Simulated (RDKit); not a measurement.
**C4H8Cl2 (1,4-dichlorobutane) at 3 levels**

Aim: a comparison of 3 runs (MMFF94, UFF, extended Hückel) of C4H8Cl2 (1,4-dichlorobutane). The job is set up through a Python script.

The results are computed with RDKit 2026.09.1.

**1. The molecule**

C4H8Cl2 has 14 atoms, charge 0, and is taken as a singlet. As SMILES, `ClCCCCCl`. The coordinates come from a GFN2-xTB relaxation. This is one conformer, not always the lowest.

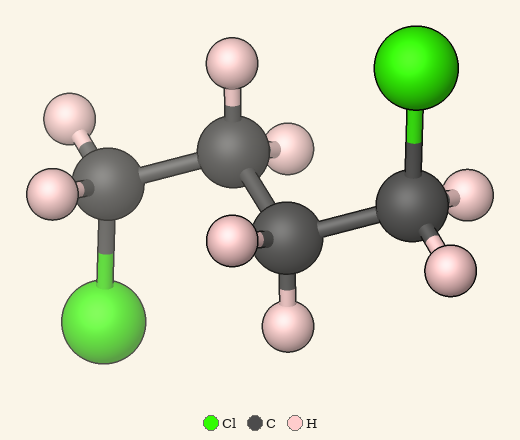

The structure, seen from a chosen angle (chlorine green, carbon dark grey, hydrogen pink).

**2. The energy at MMFF94 (run 1)**

Contents of mol.xyz:

```xyz
14

Cl    -0.435080    -2.527890    -1.301410
C      0.862380    -1.691800    -0.399170
C      0.299960    -0.553310     0.432500
C     -0.300070     0.553290    -0.432740
C     -0.862640     1.691320     0.399380
Cl     0.436170     2.531080     1.297770
H      1.574000    -1.329760    -1.140990
H      1.335000    -2.445300     0.230060
H     -0.462450    -0.940970     1.111040
H      1.112770    -0.141230     1.034620
H      0.462250     0.941350    -1.111210
H     -1.112790     0.141160    -1.034870
H     -1.571070     1.328530     1.143860
H     -1.338430     2.443530    -0.228830
```

Contents of run.py:

```python
import json
import numpy as np
from rdkit import Chem
from rdkit.Chem import AllChem
from rdkit.Chem import rdDetermineBonds

molecule = Chem.MolFromXYZFile("mol.xyz")
rdDetermineBonds.DetermineBonds(molecule, charge=0)
print("perceived SMILES:", Chem.MolToSmiles(Chem.RemoveHs(molecule)))
symbols = [a.GetSymbol() for a in molecule.GetAtoms()]
start = molecule.GetConformer().GetPositions().copy()

props = AllChem.MMFFGetMoleculeProperties(molecule, mmffVariant="MMFF94")
ff = AllChem.MMFFGetMoleculeForceField(molecule, props)
e = ff.CalcEnergy()
g = np.array(ff.CalcGrad()).reshape(-1, 3)
print(f"MMFF94 energy {e:.5f} kcal/mol, gradient norm {np.linalg.norm(g):.4f} kcal/mol/angstrom")
print("atom  type  charge   gradient")
for i, a in enumerate(symbols):
    print(f"{a:<2}{i + 1:<3} {props.GetMMFFAtomType(i):4d} {props.GetMMFFPartialCharge(i):8.4f}  " + " ".join(f"{c:9.4f}" for c in g[i]))
names = ["Bond", "Angle", "StretchBend", "Oop", "Torsion", "VdW", "Ele"]
terms = []
for name in names:
    for other in names:
        getattr(props, f"SetMMFF{other}Term")(other == name)
    terms.append(AllChem.MMFFGetMoleculeForceField(molecule, props).CalcEnergy())
    print(f"{name:<12} {terms[-1]:11.5f} kcal/mol")
json.dump(dict(symbols=symbols, start=start.tolist(), energy=e, gradient=g.tolist(), charges_other=[props.GetMMFFPartialCharge(i) for i in range(len(symbols))], atom_types=[str(props.GetMMFFAtomType(i)) for i in range(len(symbols))], energy_term_names=names, energy_terms=terms), open("results.json", "w"))
```

The run is started by

```sh
$ python run.py
```

The program printed:

```text
perceived SMILES: ClCCCCCl
MMFF94 energy -1.21954 kcal/mol, gradient norm 18.8058 kcal/mol/angstrom
atom  type  charge   gradient
Cl1     12  -0.2900    -1.0066    2.6606   -0.1096
C 2      1   0.2900     6.3624    4.0392    5.5498
C 3      1   0.0000    -1.6534    1.4323    3.6993
C 4      1   0.0000     1.5812   -1.4885   -3.6959
C 5      1   0.2900    -6.5518   -4.1507   -5.7284
Cl6     12  -0.2900     1.1647   -2.4736    0.2480
H 7      5   0.0000    -3.9652   -0.3745   -0.2690
H 8      5   0.0000    -2.9320   -0.0025   -2.0193
H 9      5   0.0000     1.0951    0.2978   -4.0940
H 10     5   0.0000    -1.4036    1.9784   -2.7330
H 11     5   0.0000    -1.0800   -0.2548    4.0866
H 12     5   0.0000     1.4416   -2.0000    2.7259
H 13     5   0.0000     4.0037    0.3685    0.2786
H 14     5   0.0000     2.9439   -0.0321    2.0610
Bond             0.28471 kcal/mol
Angle            1.02414 kcal/mol
StretchBend     -0.00277 kcal/mol
Oop              0.00000 kcal/mol
Torsion         -6.59772 kcal/mol
VdW              6.02101 kcal/mol
Ele             -1.94891 kcal/mol
```

Wall time 0.18 s (1 thread of Arm Neoverse V2, shared host).

**3. The energy at UFF (run 2)**

mol.xyz is that of step 2.

Contents of ff.py:

```python
# UFF energy with RDKit
import json
import numpy as np
from rdkit import Chem
from rdkit.Chem import AllChem
from rdkit.Chem import rdDetermineBonds

molecule = Chem.MolFromXYZFile("mol.xyz")
rdDetermineBonds.DetermineBonds(molecule, charge=0)
print("perceived SMILES:", Chem.MolToSmiles(Chem.RemoveHs(molecule)))
symbols = [a.GetSymbol() for a in molecule.GetAtoms()]
start = molecule.GetConformer().GetPositions().copy()

ff = AllChem.UFFGetMoleculeForceField(molecule)
e = ff.CalcEnergy()
g = np.array(ff.CalcGrad()).reshape(-1, 3)
print(f"UFF energy {e:.5f} kcal/mol, gradient norm {np.linalg.norm(g):.4f} kcal/mol/angstrom")
json.dump(dict(symbols=symbols, start=start.tolist(), energy=e, gradient=g.tolist()), open("results.json", "w"))
```

The run is started by

```sh
$ python ff.py
```

The program printed:

```text
perceived SMILES: ClCCCCCl
UFF energy 5.57169 kcal/mol, gradient norm 57.9805 kcal/mol/angstrom
```

Wall time 0.16 s (1 thread of Arm Neoverse V2, shared host).

**4. Energy and one-electron properties at extended Hückel (run 3)**

mol.xyz is that of step 3.

Contents of job.py:

```python
import json
import numpy as np
from rdkit import Chem
from rdkit.Chem import AllChem
from rdkit.Chem import rdDetermineBonds
from rdkit.Chem import rdEHTTools

molecule = Chem.MolFromXYZFile("mol.xyz")
symbols = [a.GetSymbol() for a in molecule.GetAtoms()]
start = molecule.GetConformer().GetPositions().copy()

ok, res = rdEHTTools.RunMol(molecule, keepOverlapAndHamiltonianMatrices=True)
if not ok:
    raise RuntimeError("the extended Hueckel run failed")
eps = np.array(res.GetOrbitalEnergies())
nel = res.numElectrons
homo = (nel + 1) // 2 - 1
print(f"{res.numOrbitals} orbitals, {nel} valence electrons, sum of one-electron energies {res.totalEnergy:.4f} eV")
for i in range(max(0, homo - 8), min(len(eps), homo + 6)):
    print(f"{i + 1:4d} {eps[i]:10.4f} eV", "(HOMO)" if i == homo else "(LUMO)" if i == homo + 1 else "")
q = np.array(res.GetAtomicCharges())
print("Mulliken charges:", " ".join(f"{a}{i + 1}={c:+.3f}" for i, (a, c) in enumerate(zip(symbols, q))))
op = res.GetReducedOverlapPopulationMatrix()
pairs = [(k, i, op[i * (i + 1) // 2 + k]) for i in range(len(symbols)) for k in range(i) if abs(op[i * (i + 1) // 2 + k]) > 0.1]
print("reduced overlap populations above 0.1")
for k, i, p in pairs:
    print(f"  {symbols[k]}{k + 1}-{symbols[i]}{i + 1} {p:7.3f}")
json.dump(dict(symbols=symbols, start=start.tolist(), energy=res.totalEnergy * 23.060548, homo=eps[homo], lumo=eps[homo + 1] if homo + 1 < len(eps) else None, orbital_energies=eps.round(4).tolist(), charges_mulliken=q.tolist(), bond_orders=[[k + 1, i + 1, round(p, 4)] for k, i, p in pairs], nel=nel), open("results.json", "w"))
```

The run is started by

```sh
$ python job.py
```

The program printed:

```text
32 orbitals, 38 valence electrons, sum of one-electron energies -675.6020 eV
  11   -15.1997 eV
  12   -14.6027 eV
  13   -14.5117 eV
  14   -14.1588 eV
  15   -14.0794 eV
  16   -13.3089 eV
  17   -13.1356 eV
  18   -12.9752 eV
  19   -12.7747 eV (HOMO)
  20     1.6899 eV (LUMO)
  21     2.1151 eV
  22     2.6747 eV
  23     2.9960 eV
  24     5.1604 eV
Mulliken charges: Cl1=-0.213 C2=+0.213 C3=-0.031 C4=-0.031 C5=+0.213 Cl6=-0.213 H7=+0.004 H8=+0.003 H9=+0.012 H10=+0.012 H11=+0.012 H12=+0.012 H13=+0.004 H14=+0.003
reduced overlap populations above 0.1
  Cl1-C2   0.630
  C2-C3   0.766
  C3-C4   0.761
  C4-C5   0.766
  C5-Cl6   0.630
  C2-H7   0.802
  C2-H8   0.801
  C3-H9   0.800
  C3-H10   0.799
  C4-H11   0.800
  C4-H12   0.799
  C5-H13   0.802
  C5-H14   0.801
```

It took 0.16 s on 1 thread of Arm Neoverse V2, shared host.

Atomic charges (e):

```tsv
atom	Mulliken
Cl1	-0.213
C2	+0.213
C3	-0.031
C4	-0.031
C5	+0.213
Cl6	-0.213
H7	+0.004
H8	+0.003
H9	+0.012
H10	+0.012
H11	+0.012
H12	+0.012
H13	+0.004
H14	+0.003
```

**5. All runs side by side**

```tsv
run	level	task	energy (Eh)	largest force (eV/Å)	wall time
1	MMFF94	energy	-0.001943	0.418	0.18 s
2	UFF	energy	0.008879	1.270	0.16 s
3	extended Hückel	properties	-24.827916	–	0.16 s
```

**6. Summary of results**

| quantity | value |
| --- | --- |
| run 3: sum of orbital energies | -24.82792 Eh |
| run 3: HOMO energy | -12.77 eV |
| run 3: LUMO energy | 1.69 eV |
| run 3: HOMO–LUMO gap | 14.46 eV |

In words: Force-field and semi-empirical energies have zeros of their own, so their totals don't compare. All runs together took 0.5 s, the longest 0.18 s.
